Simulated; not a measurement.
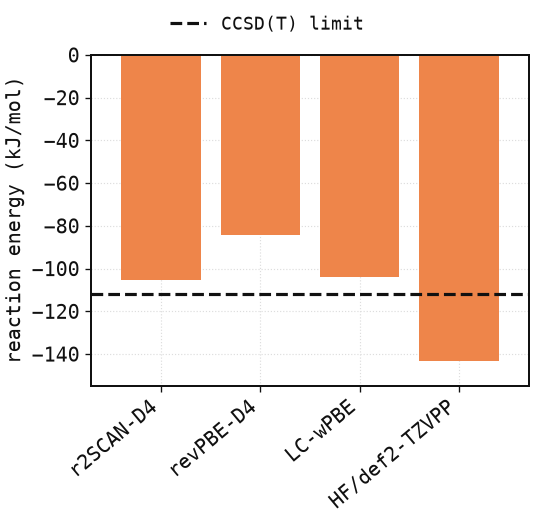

Electronic reaction energy of C₂H₉FSi₂ (CC[SiH](F)[SiH3]) + GaNH₄O ([NH2][GaH][OH]) → GaSiNH₆O ([NH2][GaH][O][SiH3]) + C₂H₇FSi (CC[SiH2]F) (SMILES in brackets) at several levels (functionals in def2-TZVPP unless a basis is named), isolated molecules at PBE0-D4 triple-zeta geometries, minima by their frequencies, no zero-point or thermal terms. The line is frozen-core CCSD(T) at the basis limit (MP2 extrapolated from triple and quadruple zeta, plus CCSD(T) less MP2 in a smaller set). No dispersion term is added to LC-wPBE.

> What range do the values span, the line included?

From −143.4 kJ/mol (HF/def2-TZVPP) to −84.2 kJ/mol (revPBE-D4).

> Give the values.

```csv
level,kJ/mol,less CCSD(T) limit
r2SCAN-D4,−105.5,6.4
revPBE-D4,−84.2,27.7
LC-wPBE,−103.9,8.0
HF/def2-TZVPP,−143.4,−31.5
CCSD(T) limit,−111.9,0.0
```

Note: no scalar relativity up to krypton; outer-core shells are correlated without core-valence functions, which makes the correlated values less sure; one conformer of each flexible molecule.
